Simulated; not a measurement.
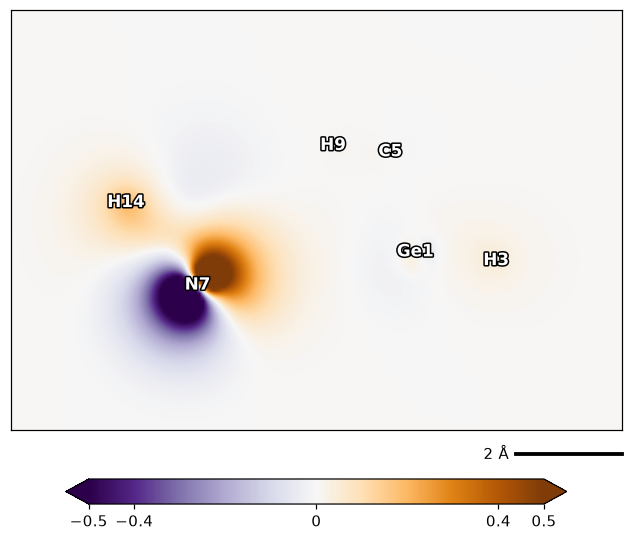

*CH6Ge···CH5N. The HOMO on the plane of atoms H3, Ge1 and C5 (values in Å⁻³ᐟ²; the overall sign is arbitrary).*

These are results of RHF/def2-SVP, not measurements.

Input

```
crystal:
  periodic: [false, false, false]
  atoms:
    - { symbol: Ge, position_ang: [-0.598738, -0.315755, -1.723092] }
    - { symbol: H, position_ang: [0.886861, -0.618805, -1.804768] }
    - { symbol: H, position_ang: [-1.253746, -0.75987, -3.044146] }
    - { symbol: H, position_ang: [-0.808412, 1.199013, -1.582302] }
    - { symbol: C, position_ang: [-1.42959, -1.291588, -0.238345] }
    - { symbol: H, position_ang: [1.410507, -0.052563, -0.038136] }
    - { symbol: "N", position_ang: [1.544708, 0.846465, 0.392801] }
    - { symbol: C, position_ang: [1.044824, 0.951173, 1.742051] }
    - { symbol: H, position_ang: [-0.998101, -1.014764, 0.721892] }
    - { symbol: H, position_ang: [-1.295068, -2.364869, -0.380982] }
    - { symbol: H, position_ang: [-2.4999, -1.083521, -0.206945] }
    - { symbol: H, position_ang: [1.206893, 1.566273, -0.214369] }
    - { symbol: H, position_ang: [-0.049606, 0.939927, 1.83362] }
    - { symbol: H, position_ang: [1.436192, 0.12418, 2.338048] }
    - { symbol: H, position_ang: [1.403076, 1.874806, 2.204773] }
basis:
  gaussian: { orbitals: def2-SVP }
hamiltonian:
  xc: hf
relax:
  f_tol: 0.03
  max_steps: 50
output:
  orbitals: {}
```

Launched as:

```sh
dft run input.yaml --threads 2 --pin off --max-ram 3072MiB --backend cpu --events-out ev --progress --plain --runs-dir out
```

The fields are those of the run's last geometry, not of the input's.

Question: What is the character of this orbital?

Answer: By Hirshfeld shares it lies mainly on N7 (about 65 %), C8 (about 10 %) and H13 (about 10 %). Its energy is −10.43 eV.

Cost: a run of the calculation behind this (15 atoms in its input) needed 48 s of wall time on 2 threads of Intel Xeon Platinum 8259CL (Skylake/Cascade Lake), with a peak memory of 0.33 GiB. The host was shared with other jobs. The program was a development build.
